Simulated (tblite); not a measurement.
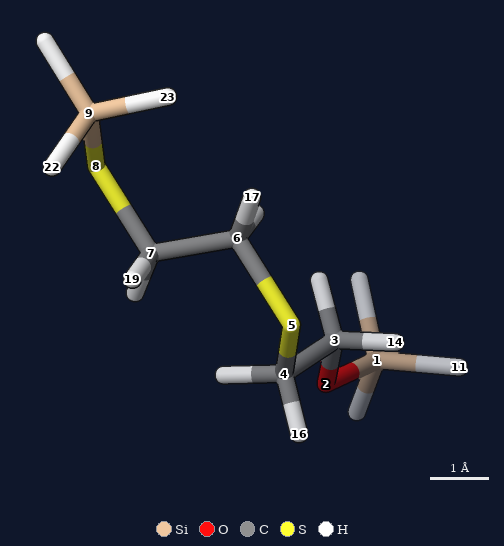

Fig. 1: The starting structure (stick view, seen at a tilt; atoms are numbered from 1 in the order of the input).

Geometry relaxation of C4H14OS2Si2

C4H14OS2Si2, computed with GFN2-xTB geometry optimisation, gas phase (tblite 0.8.0).

The input
```
{"job": {"xc": "GFN2-xTB", "basis": "xTB", "kind": "relax"}, "charge": 0, "multiplicity": 1}
Si    -4.294000     1.349800    -1.030000
O     -3.304900     0.150000    -0.484900
C     -1.991000     0.021500    -1.050400
C     -1.299300    -1.159700    -0.411900
S      0.370300    -1.463800    -1.071300
C      1.306000    -0.126300    -0.259000
C      1.590900    -0.443200     1.208100
S      2.568500     0.877900     2.013700
Si     4.601800     0.405200     1.496800
H     -3.640200     2.660000    -0.819900
H     -4.547800     1.149700    -2.479500
H     -5.588700     1.309800    -0.285600
H     -1.440200     0.948800    -0.864000
H     -2.082600    -0.140500    -2.138700
H     -1.265700    -1.044000     0.686400
H     -1.894900    -2.069600    -0.572300
H      2.251500    -0.028100    -0.807600
H      0.773900     0.816200    -0.367200
H      2.106400    -1.403000     1.328600
H      0.657700    -0.515500     1.777700
H      5.494400     1.419100     2.115300
H      4.903800    -0.951100     1.995800
H      4.719400     0.448000     0.030000
```

The first line tells a small driver script what to run in tblite; the rest is the geometry in Å.

Hardware: 1 CPU thread, shared host.

Launched with:
```bash
OMP_NUM_THREADS=1 python <driver script> task.json out
```

The program's output
```
step      E/eV     max force
  0    -810.64244    0.902
  1    -810.70038    0.617
  2    -810.73850    0.373
  3    -810.75296    0.355
  4    -810.76842    0.336
  5    -810.77761    0.288
  6    -810.79025    0.269
  7    -810.80041    0.217
  8    -810.80892    0.188
  9    -810.81459    0.166
 10    -810.81948    0.197
 11    -810.82425    0.167
 12    -810.82810    0.144
 13    -810.83062    0.101
 14    -810.83255    0.086
 15    -810.83444    0.135
 16    -810.83615    0.125
 17    -810.83750    0.087
 18    -810.83871    0.090
 19    -810.84012    0.104
 20    -810.84181    0.129
 21    -810.84353    0.114
 22    -810.84501    0.099
 23    -810.84624    0.069
 24    -810.84746    0.116
 25    -810.84868    0.105
 26    -810.84969    0.089
 27    -810.85050    0.079
 28    -810.85123    0.062
 29    -810.85185    0.069
 30    -810.85228    0.048
 31    -810.85255    0.030
 32    -810.85255    0.030
 33    -810.85266    0.026
 34    -810.85302    0.029
 35    -810.85314    0.035
 36    -810.85347    0.044
 37    -810.85365    0.039
 38    -810.85383    0.031
 39    -810.85397    0.029
 40    -810.85412    0.027
 41    -810.85428    0.033
 42    -810.85445    0.033
 43    -810.85460    0.026
 44    -810.85472    0.034
 45    -810.85482    0.030
 46    -810.85492    0.027
 47    -810.85502    0.022
 48    -810.85512    0.025
 49    -810.85523    0.025
 50    -810.85534    0.025
 51    -810.85546    0.028
 52    -810.85559    0.030
 53    -810.85573    0.024
 54    -810.85585    0.026
 55    -810.85596    0.023
 56    -810.85606    0.028
 57    -810.85617    0.028
 58    -810.85627    0.021
 59    -810.85635    0.022
 60    -810.85641    0.021
 61    -810.85647    0.022
 62    -810.85655    0.020
 63    -810.85664    0.021
 64    -810.85671    0.020
 65    -810.85677    0.016
 66    -810.85682    0.015
 67    -810.85685    0.011
 68    -810.85687    0.009
 69    -810.85689    0.009
 70    -810.85692    0.012
 71    -810.85695    0.015
 72    -810.85698    0.015
 73    -810.85701    0.012
 74    -810.85704    0.011
 75    -810.85706    0.010
 76    -810.85708    0.010
 77    -810.85710    0.009
 78    -810.85711    0.009
 79    -810.85713    0.009
 80    -810.85714    0.009
 81    -810.85716    0.008
 82    -810.85717    0.007
 83    -810.85718    0.007
 84    -810.85719    0.010
 85    -810.85720    0.009
 86    -810.85722    0.008
 87    -810.85723    0.009
 88    -810.85725    0.013
 89    -810.85727    0.015
 90    -810.85729    0.011
 91    -810.85732    0.011
 92    -810.85735    0.012
 93    -810.85739    0.019
 94    -810.85744    0.021
 95    -810.85749    0.015
 96    -810.85753    0.012
 97    -810.85758    0.018
 98    -810.85762    0.021
 99    -810.85765    0.017
100    -810.85767    0.007
101    -810.85769    0.009
102    -810.85771    0.015
103    -810.85773    0.019
104    -810.85775    0.017
105    -810.85778    0.015
106    -810.85780    0.014
107    -810.85783    0.021
108    -810.85787    0.021
109    -810.85792    0.018
110    -810.85797    0.017
111    -810.85801    0.014
112    -810.85804    0.016
113    -810.85807    0.013
114    -810.85810    0.013
115    -810.85812    0.012
116    -810.85815    0.013
117    -810.85818    0.016
118    -810.85821    0.018
119    -810.85824    0.019
120    -810.85829    0.015
121    -810.85831    0.013
122    -810.85834    0.011
123    -810.85836    0.013
124    -810.85839    0.017
125    -810.85842    0.017
126    -810.85845    0.012
127    -810.85848    0.012
128    -810.85849    0.011
129    -810.85851    0.013
130    -810.85852    0.009
131    -810.85854    0.009
132    -810.85855    0.008
133    -810.85856    0.008
134    -810.85857    0.007
135    -810.85858    0.005
136    -810.85858    0.005
137    -810.85859    0.005
138    -810.85859    0.008
139    -810.85861    0.011
140    -810.85862    0.013
141    -810.85864    0.009
142    -810.85865    0.007
143    -810.85866    0.007
144    -810.85867    0.009
145    -810.85869    0.010
146    -810.85870    0.007
147    -810.85871    0.008
148    -810.85873    0.011
149    -810.85876    0.015
150    -810.85879    0.013
151    -810.85880    0.011
152    -810.85882    0.010
153    -810.85883    0.012
154    -810.85884    0.013
155    -810.85887    0.008
156    -810.85887    0.009
157    -810.85888    0.008
158    -810.85889    0.008
159    -810.85891    0.008
160    -810.85892    0.009
161    -810.85893    0.008
162    -810.85894    0.008
163    -810.85896    0.009
164    -810.85898    0.012
165    -810.85900    0.017
166    -810.85903    0.016
167    -810.85907    0.013
168    -810.85909    0.011
169    -810.85912    0.010
170    -810.85915    0.015
171    -810.85918    0.016
172    -810.85921    0.011
173    -810.85922    0.008
174    -810.85924    0.010
175    -810.85926    0.015
176    -810.85928    0.014
177    -810.85930    0.009
178    -810.85931    0.005
179    -810.85931    0.007
180    -810.85932    0.007
181    -810.85933    0.009
182    -810.85934    0.008
183    -810.85936    0.007
184    -810.85937    0.007
185    -810.85937    0.007
186    -810.85938    0.007
187    -810.85939    0.007
188    -810.85940    0.008
189    -810.85940    0.008
190    -810.85941    0.007
191    -810.85942    0.006
192    -810.85943    0.006
193    -810.85944    0.007
194    -810.85945    0.008
195    -810.85946    0.009
196    -810.85947    0.010
197    -810.85948    0.011
198    -810.85949    0.009
199    -810.85950    0.007
200    -810.85951    0.008
201    -810.85952    0.008
202    -810.85953    0.008
203    -810.85955    0.008
204    -810.85956    0.008
205    -810.85958    0.009
206    -810.85960    0.011
207    -810.85962    0.010
208    -810.85964    0.011
209    -810.85966    0.011
210    -810.85969    0.010
211    -810.85970    0.010
212    -810.85972    0.010
213    -810.85973    0.011
214    -810.85974    0.009
215    -810.85975    0.008
216    -810.85976    0.008
217    -810.85977    0.007
218    -810.85978    0.006
219    -810.85979    0.008
220    -810.85980    0.010
221    -810.85981    0.010
222    -810.85983    0.009
223    -810.85984    0.008
224    -810.85985    0.007
225    -810.85985    0.005
226    -810.85985    0.005
227    -810.85986    0.005
228    -810.85986    0.006
229    -810.85987    0.005
230    -810.85987    0.004
231    -810.85987    0.004
```

Trajectory as extended XYZ (Å, eV, eV/Å), 5 of the 12 frames kept, from step=0 to step=231
```
23
Properties=species:S:1:pos:R:3:forces:R:3 step=0 energy=-810.64244
Si   -4.2940    1.3498   -1.0300   -0.4500   0.0060   0.0900
O    -3.3049    0.1500   -0.4849    0.4420   0.4410  -0.5810
C    -1.9910    0.0215   -1.0504   -0.8550   0.0010   0.0780
C    -1.2993   -1.1597   -0.4119   -0.3470  -0.4370   0.7090
S     0.3703   -1.4638   -1.0713   -0.1810   0.1410   0.1080
C     1.3060   -0.1263   -0.2590    0.5130   0.0030   0.2920
C     1.5909   -0.4432    1.2081   -0.1790  -0.2500  -0.1230
S     2.5685    0.8779    2.0137    0.0140   0.0620   0.0410
Si    4.6018    0.4052    1.4968    0.5110  -0.0060  -0.0230
H    -3.6402    2.6600   -0.8199   -0.0590  -0.2210  -0.0640
H    -4.5478    1.1497   -2.4795    0.1150   0.0570   0.3080
H    -5.5887    1.3098   -0.2856    0.7670  -0.2500  -0.1850
H    -1.4402    0.9488   -0.8640    0.0110  -0.0290  -0.0840
H    -2.0826   -0.1405   -2.1387    0.1050   0.1050   0.2750
H    -1.2657   -1.0440    0.6864    0.2090   0.1290  -0.4000
H    -1.8949   -2.0696   -0.5723    0.2670   0.1530  -0.2390
H     2.2515   -0.0281   -0.8076   -0.1980  -0.1740   0.0360
H     0.7739    0.8162   -0.3672   -0.1290  -0.0310   0.0720
H     2.1064   -1.4030    1.3286    0.0370   0.2160  -0.1720
H     0.6577   -0.5155    1.7777    0.1370   0.1800  -0.0650
H     5.4944    1.4191    2.1153   -0.5500  -0.3620  -0.1860
H     4.9038   -0.9511    1.9958   -0.1390   0.2890  -0.1060
H     4.7194    0.4480    0.0300   -0.0440  -0.0250   0.2200
23
Properties=species:S:1:pos:R:3:forces:R:3 step=63 energy=-810.85664
Si   -4.3353    1.3760   -1.0507   -0.0030  -0.0020  -0.0010
O    -3.2403    0.2537   -0.6319   -0.0030   0.0090  -0.0040
C    -1.9535    0.0548   -1.1269   -0.0090  -0.0010   0.0080
C    -1.3192   -1.1111   -0.3814   -0.0080   0.0040  -0.0030
S     0.3518   -1.4870   -0.9885   -0.0080   0.0000   0.0100
C     1.3406   -0.1694   -0.2016    0.0080   0.0090   0.0080
C     1.6149   -0.4590    1.2574   -0.0070  -0.0040  -0.0050
S     2.5747    0.8993    2.0196   -0.0150  -0.0040   0.0020
Si    4.5765    0.3862    1.4485    0.0130  -0.0020  -0.0020
H    -3.8138    2.7278   -0.8243    0.0010  -0.0040   0.0010
H    -4.6882    1.2632   -2.4693    0.0030  -0.0020   0.0060
H    -5.4033    0.9974   -0.1421    0.0190  -0.0060  -0.0060
H    -1.3582    0.9671   -0.9892   -0.0060  -0.0100  -0.0100
H    -1.9876   -0.1684   -2.2010    0.0100   0.0030   0.0170
H    -1.2766   -0.9099    0.6885    0.0120   0.0090  -0.0120
H    -1.9027   -2.0162   -0.5462    0.0030   0.0010   0.0000
H     2.2683   -0.1368   -0.7721    0.0020  -0.0040   0.0000
H     0.8193    0.7793   -0.3211   -0.0110  -0.0050  -0.0010
H     2.1609   -1.3938    1.3785   -0.0010   0.0050  -0.0050
H     0.6892   -0.5122    1.8298    0.0000   0.0060  -0.0030
H     5.3730    1.3954    2.1191   -0.0040  -0.0110   0.0000
H     4.8108   -0.9738    1.9199    0.0050   0.0050  -0.0040
H     4.6940    0.4485   -0.0051   -0.0020   0.0040   0.0030
23
Properties=species:S:1:pos:R:3:forces:R:3 step=126 energy=-810.85845
Si   -4.3376    1.3737   -1.0747   -0.0020   0.0030  -0.0010
O    -3.2471    0.2512   -0.6474   -0.0030   0.0020   0.0010
C    -1.9677    0.0303   -1.1503   -0.0020   0.0010   0.0010
C    -1.3160   -1.0881   -0.3499    0.0000   0.0010  -0.0020
S     0.3517   -1.4763   -0.9567    0.0030  -0.0030  -0.0060
C     1.3422   -0.1574   -0.1727   -0.0010  -0.0080  -0.0030
C     1.6161   -0.4617    1.2831    0.0010   0.0070  -0.0030
S     2.5950    0.8704    2.0647   -0.0080  -0.0030   0.0070
Si    4.5833    0.3873    1.4226    0.0100  -0.0030  -0.0030
H    -3.8099    2.7248   -0.8584    0.0010  -0.0010  -0.0040
H    -4.6932    1.2503   -2.4912   -0.0020   0.0010   0.0010
H    -5.4023    1.0045   -0.1594    0.0030  -0.0020   0.0010
H    -1.3728    0.9501   -1.0776    0.0000  -0.0030   0.0020
H    -2.0180   -0.2551   -2.2086    0.0030   0.0020   0.0020
H    -1.2592   -0.8252    0.7055    0.0010   0.0000  -0.0030
H    -1.8936   -2.0055   -0.4558   -0.0010   0.0030   0.0010
H     2.2692   -0.1241   -0.7445    0.0000   0.0050   0.0030
H     0.8178    0.7904   -0.2881    0.0010  -0.0100   0.0060
H     2.1503   -1.4051    1.3913   -0.0080   0.0070   0.0040
H     0.6902   -0.5083    1.8560    0.0090  -0.0030   0.0020
H     5.4094    1.2643    2.2290   -0.0010   0.0040  -0.0030
H     4.7808   -1.0302    1.7010   -0.0060   0.0000  -0.0030
H     4.7069    0.6511   -0.0076    0.0000   0.0010   0.0000
23
Properties=species:S:1:pos:R:3:forces:R:3 step=168 energy=-810.85909
Si   -4.3298    1.3791   -1.0984    0.0000  -0.0010  -0.0010
O    -3.2388    0.2633   -0.6552    0.0050   0.0090   0.0050
C    -1.9573    0.0347   -1.1488   -0.0010   0.0000   0.0000
C    -1.3194   -1.0888   -0.3442   -0.0040   0.0000  -0.0030
S     0.3538   -1.4839   -0.9318   -0.0070  -0.0010  -0.0080
C     1.3394   -0.1691   -0.1358    0.0000   0.0030   0.0050
C     1.6173   -0.4853    1.3163    0.0030   0.0040   0.0070
S     2.5990    0.8389    2.1065    0.0010   0.0030   0.0010
Si    4.5728    0.4059    1.3865    0.0030  -0.0010   0.0010
H    -3.7925    2.7334   -0.9325    0.0010  -0.0010   0.0020
H    -4.7116    1.2173   -2.5041    0.0030  -0.0020  -0.0020
H    -5.3795    1.0395   -0.1549   -0.0020   0.0020   0.0000
H    -1.3567    0.9505   -1.0694   -0.0060  -0.0010  -0.0020
H    -2.0009   -0.2488   -2.2079    0.0070   0.0020   0.0010
H    -1.2752   -0.8292    0.7127    0.0060  -0.0020  -0.0060
H    -1.9007   -2.0027   -0.4607    0.0020  -0.0030   0.0060
H     2.2655   -0.1223   -0.7081   -0.0010  -0.0060   0.0000
H     0.8095    0.7768   -0.2382   -0.0070   0.0010  -0.0070
H     2.1517   -1.4293    1.4165   -0.0040  -0.0010   0.0000
H     0.6936   -0.5359    1.8922    0.0000  -0.0070   0.0000
H     5.4176    1.2321    2.2266    0.0000   0.0000  -0.0020
H     4.7715   -1.0270    1.5690    0.0040   0.0030  -0.0020
H     4.6658    0.7620   -0.0263   -0.0010   0.0010   0.0050
23
Properties=species:S:1:pos:R:3:forces:R:3 step=231 energy=-810.85987
Si   -4.3192    1.3967   -1.1367    0.0000   0.0000   0.0000
O    -3.2176    0.3222   -0.6236    0.0000  -0.0020  -0.0010
C    -1.9447    0.0592   -1.1222    0.0010  -0.0010   0.0010
C    -1.3310   -1.0770   -0.3168    0.0010   0.0000   0.0000
S     0.3302   -1.5109   -0.9112   -0.0020   0.0030   0.0020
C     1.3431   -0.2211   -0.1077    0.0010   0.0000   0.0000
C     1.6289   -0.5597    1.3379    0.0000   0.0000  -0.0010
S     2.5846    0.7659    2.1567    0.0020   0.0010  -0.0020
Si    4.5491    0.4602    1.3500   -0.0020   0.0010   0.0030
H    -3.8009    2.7654   -1.0480    0.0020   0.0030   0.0000
H    -4.6859    1.1448   -2.5332   -0.0030   0.0000  -0.0020
H    -5.3710    1.1014   -0.1808   -0.0020   0.0010   0.0000
H    -1.3228    0.9611   -1.0478   -0.0020   0.0000   0.0000
H    -1.9972   -0.2262   -2.1802    0.0000   0.0000   0.0010
H    -1.2736   -0.8145    0.7387    0.0010  -0.0020  -0.0010
H    -1.9344   -1.9772   -0.4260    0.0010   0.0000   0.0010
H     2.2652   -0.1798   -0.6869    0.0000   0.0000  -0.0010
H     0.8234    0.7322   -0.1945    0.0010  -0.0010   0.0000
H     2.1807   -1.4955    1.4196   -0.0010   0.0000  -0.0010
H     0.7071   -0.6400    1.9133    0.0000  -0.0020   0.0010
H     5.3950    1.2299    2.2414    0.0010   0.0000  -0.0010
H     4.7936   -0.9762    1.3924    0.0010   0.0000  -0.0010
H     4.5928    0.9502   -0.0245   -0.0010   0.0000   0.0010
```

Summary

| quantity | value |
| --- | --- |
| outcome | converged |
| total energy | −810.8599 eV |
| wall time | 2.5 s |
| peak memory | 0.23 GiB |

Hardware: one thread of Arm Neoverse V1. The machine was shared with other jobs.
